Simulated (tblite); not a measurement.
# CH5ClGeO2 (SMILES C[O][GeH]([OH])[Cl]) at IPEA1-xTB

Aim: the vertical ionisation energy of CH5ClGeO2 at IPEA1-xTB, from 2 runs. Input form: a Python script.

The calculation is run with tblite 0.8.0.

### 1 The system as given

The species is CH5ClGeO2 (10 atoms), meant as a singlet with charge 0. SMILES: `C[O][GeH]([OH])[Cl]`. Geometry: relaxed at PBE0-D4/def2-TZVP. This is one conformer, not always the lowest.

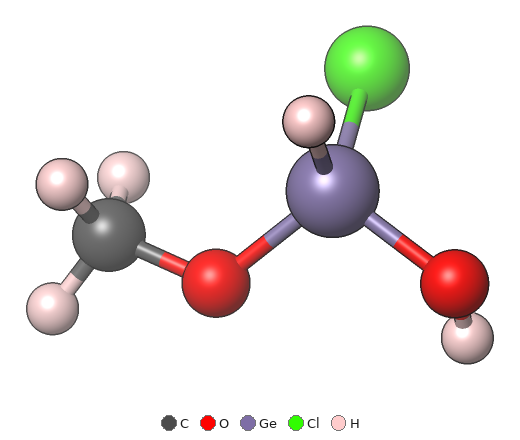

Viewed from a chosen angle; carbon dark grey, oxygen red, germanium purple, chlorine green, hydrogen pink.

### 2 Energy and gradient at IPEA1-xTB

File job.py:

```python
import json
import numpy as np
from tblite.interface import Calculator

symbols = ["C", "O", "Ge", "O", "Cl", "H", "H", "H", "H", "H"]
numbers = np.array([6, 8, 32, 8, 17, 1, 1, 1, 1, 1])
positions = np.array([  # bohr
    [-1.982512, -2.331544, -0.685404],
    [0.488305, -1.467939, -0.158170],
    [1.021019, 1.602110, 0.991917],
    [4.292702, 2.073408, 0.898376],
    [-0.877967, 4.173838, -1.525387],
    [-3.149229, -2.422062, 1.024798],
    [-1.820940, -4.236199, -1.460002],
    [-2.935501, -1.131568, -2.075675],
    [0.097132, 2.063959, 3.684966],
    [5.024215, 1.579622, -0.689561],
])

tb = Calculator("IPEA1-xTB", numbers, positions, charge=0, uhf=0)
tb.set("verbosity", 0)
tb.set("accuracy", 0.1)
tb.add("spin-polarization", 1.0)
sp = tb.singlepoint()

print(f"E(total): {sp.get('energy'):.8f} Eh")
eps = np.atleast_2d(sp.get("orbital-energies")) * 27.211386
occ = np.atleast_2d(sp.get("orbital-occupations"))
filled = occ.sum(axis=0) if eps.shape[0] == 1 else occ[0]
homo = np.nonzero(filled > 0.5)[0].max()
print("  MO   occupation   energy/eV")
for i in range(max(0, homo - 4), min(eps.shape[1], homo + 5)):
    print(f"{i + 1:4d} {filled[i]:10.4f} {eps[0, i]:12.4f}")
mu = sp.get("dipole") * 2.541746
print(f"Dipole moment: {np.linalg.norm(mu):.4f} D, components " + " ".join(f"{c:.4f}" for c in mu))
q = sp.get("charges")
g = sp.get("gradient")
print("atom     charge      dE/dx        dE/dy        dE/dz   (Eh/bohr)")
for i, s in enumerate(symbols):
    print(f"{s:<2}{i + 1:<3} {q[i]:9.4f} {g[i, 0]:12.7f} {g[i, 1]:12.7f} {g[i, 2]:12.7f}")
print(f"gradient norm {np.linalg.norm(g):.6f} Eh/bohr")
out = {k: np.asarray(sp.get(k)).tolist() for k in ("energy", "gradient", "charges", "dipole", "orbital-energies", "orbital-occupations")}
out.update(symbols=symbols, positions=(positions * 0.529177210903).tolist())
json.dump(out, open("results.json", "w"))
```

Run with:

```
$ python job.py
```

What it wrote:

```text
E(total): -21.39692016 Eh
  MO   occupation   energy/eV
  12     1.0000     -14.1281
  13     1.0000     -13.8605
  14     1.0000     -13.6036
  15     1.0000     -13.0586
  16     1.0000     -12.7855
  17     0.0000      -7.6033
  18     0.0000      -6.1664
  19     0.0000      -5.7697
  20     0.0000      -4.3176
Dipole moment: 2.2868 D, components -0.8540 -2.1207 -0.0544
atom     charge      dE/dx        dE/dy        dE/dz   (Eh/bohr)
C 1      0.0445    0.0082734    0.0072821    0.0008995
O 2     -0.2494   -0.0111140   -0.0064137   -0.0013373
Ge3      0.0688   -0.0012952   -0.0069751   -0.0161674
O 4     -0.2885    0.0140469    0.0008218   -0.0015042
Cl5     -0.0349   -0.0054639    0.0052965   -0.0078058
H 6      0.0538    0.0020065   -0.0008617    0.0003952
H 7      0.0554    0.0008714    0.0018020    0.0009785
H 8      0.0517    0.0028966   -0.0001678    0.0010974
H 9      0.0440   -0.0067773    0.0000326    0.0213236
H 10     0.2546   -0.0034444   -0.0008168    0.0021204
gradient norm 0.038167 Eh/bohr
```

Wall time 0.2 s (1 thread of Intel Xeon at 2.70GHz, shared host).

### 3 The doublet cation at the same level

File xtb_job.py:

```python
# IPEA1-xTB energy and gradient
import json
import numpy as np
from tblite.interface import Calculator
from tblite.interface import symbols_to_numbers

geometry = """
C     -1.049100    -1.233800    -0.362700
O      0.258400    -0.776800    -0.083700
Ge     0.540300     0.847800     0.524900
O      2.271600     1.097200     0.475400
Cl    -0.464600     2.208700    -0.807200
H     -1.666500    -1.281700     0.542300
H     -0.963600    -2.241700    -0.772600
H     -1.553400    -0.598800    -1.098400
H      0.051400     1.092200     1.950000
H      2.658700     0.835900    -0.364900
"""
lines = [l.split() for l in geometry.strip().splitlines()]
symbols = [l[0] for l in lines]
numbers = np.array(symbols_to_numbers(symbols))
positions = np.array([l[1:4] for l in lines], float) / 0.52917721

calc = Calculator("IPEA1-xTB", numbers, positions, charge=1, uhf=1)
calc.set("accuracy", 0.1)
calc.add("spin-polarization", 1.0)
result = calc.singlepoint()

print(f"Total energy: {result.get('energy') * 27.211386:.8f} eV")
eps = np.atleast_2d(result.get("orbital-energies")) * 27.211386
occ = np.atleast_2d(result.get("orbital-occupations"))
filled = occ.sum(axis=0) if eps.shape[0] == 1 else occ[0]
homo = np.nonzero(filled > 0.5)[0].max()
print("  MO   occupation   energy/eV")
for i in range(max(0, homo - 4), min(eps.shape[1], homo + 5)):
    print(f"{i + 1:4d} {filled[i]:10.4f} {eps[0, i]:12.4f}")
mu = result.get("dipole") * 2.541746
print(f"Dipole moment: {np.linalg.norm(mu):.4f} D, components " + " ".join(f"{c:.4f}" for c in mu))
q = result.get("charges")
g = result.get("gradient")
print("atom     charge      dE/dx        dE/dy        dE/dz   (Eh/bohr)")
for i, s in enumerate(symbols):
    print(f"{s:<2}{i + 1:<3} {q[i]:9.4f} {g[i, 0]:12.7f} {g[i, 1]:12.7f} {g[i, 2]:12.7f}")
print(f"gradient norm {np.linalg.norm(g):.6f} Eh/bohr")
out = {k: np.asarray(result.get(k)).tolist() for k in ("energy", "gradient", "charges", "dipole", "orbital-energies", "orbital-occupations")}
out.update(symbols=symbols, positions=(positions * 0.529177210903).tolist())
json.dump(out, open("results.json", "w"))
```

Run with:

```
$ python xtb_job.py
```

What it wrote:

```text
------------------------------------------------------------
  cycle        total energy    energy error   density error
------------------------------------------------------------
      1     -20.41487313374  -2.0549649E+01   3.5861713E-01
      2     -20.65756247403  -2.4268934E-01   2.2391107E-01
      3     -20.78758088029  -1.3001841E-01   1.3348633E-01
      4     -20.77537574237   1.2205138E-02   9.2882067E-02
      5     -20.83370547570  -5.8329733E-02   2.8927152E-02
      6     -20.83116826950   2.5372062E-03   2.5905348E-02
      7     -20.83635370682  -5.1854373E-03   1.4458702E-02
      8     -20.83674443735  -3.9073053E-04   5.8432064E-03
      9     -20.83692084301  -1.7640565E-04   1.8428329E-03
     10     -20.83692807374  -7.2307316E-06   9.9072922E-04
     11     -20.83693244989  -4.3761522E-06   5.3446114E-04
     12     -20.83693335209  -9.0219768E-07   3.7512273E-04
     13     -20.83693383059  -4.7850007E-07   8.2548453E-05
     14     -20.83693385402  -2.3430456E-08   4.1631136E-05
     15     -20.83693385919  -5.1676388E-09   8.4365209E-06
     16     -20.83693385930  -1.1837287E-10   5.1827521E-06
     17     -20.83693385939  -8.2653884E-11   2.2121834E-06
     18     -20.83693385940  -1.6004975E-11   6.4320639E-07
------------------------------------------------------------

 total:                                   0.027 sec
Total energy: -567.00185030 eV
  MO   occupation   energy/eV
  12     1.0000     -18.6314
  13     1.0000     -18.4060
  14     1.0000     -18.0620
  15     1.0000     -17.9809
  16     1.0000     -17.9097
  17     0.0000     -12.3658
  18     0.0000     -11.2482
  19     0.0000     -10.1612
  20     0.0000      -9.1601
Dipole moment: 2.6439 D, components -2.0514 -1.5436 0.6320
atom     charge      dE/dx        dE/dy        dE/dz   (Eh/bohr)
C 1      0.0767   -0.0368146    0.0022347    0.0130828
O 2     -0.1073    0.0376945    0.0075754   -0.0069571
Ge3      0.1553   -0.0133323   -0.0229627    0.0006090
O 4     -0.2304    0.0208290    0.0023613   -0.0061692
Cl5      0.1515   -0.0071350    0.0089868   -0.0146840
H 6      0.1805    0.0033620   -0.0020983   -0.0036021
H 7      0.1406    0.0010784    0.0061508   -0.0027720
H 8      0.1416    0.0053455   -0.0051793   -0.0034237
H 9      0.1852   -0.0038245    0.0038343    0.0176592
H 10     0.3063   -0.0072030   -0.0009030    0.0062571
gradient norm 0.071860 Eh/bohr
```

Wall time 0.23 s (1 thread of Intel Xeon at 2.70GHz, shared host).

### 4 Outcome

At IPEA1-xTB:

| quantity | value |
| --- | --- |
| singlet CH5ClGeO2: total energy | -21.39692 Eh |
| singlet CH5ClGeO2: dipole moment | 2.29 D |
| singlet CH5ClGeO2: HOMO energy | -12.79 eV |
| singlet CH5ClGeO2: LUMO energy | -7.60 eV |
| singlet CH5ClGeO2: HOMO–LUMO gap | 5.18 eV |
| singlet CH5ClGeO2: largest force on an atom | 1.151 eV/Å |
| doublet cation: total energy | -20.83693 Eh |
| doublet cation: HOMO energy (α spin) | -17.91 eV |
| doublet cation: LUMO energy (α spin) | -12.37 eV |
| doublet cation: largest force on an atom | 2.012 eV/Å |
| vertical ionisation energy (to the doublet cation) | 15.238 eV |

**Reading.** The vertical ionisation energy comes to 15.24 eV (351 kcal/mol). The largest force (singlet CH5ClGeO2) is 1.15 eV/Å: the shape isn't a stationary point for this species at this level. No empirical shift is applied, and without it xTB methods put this difference several eV too high.
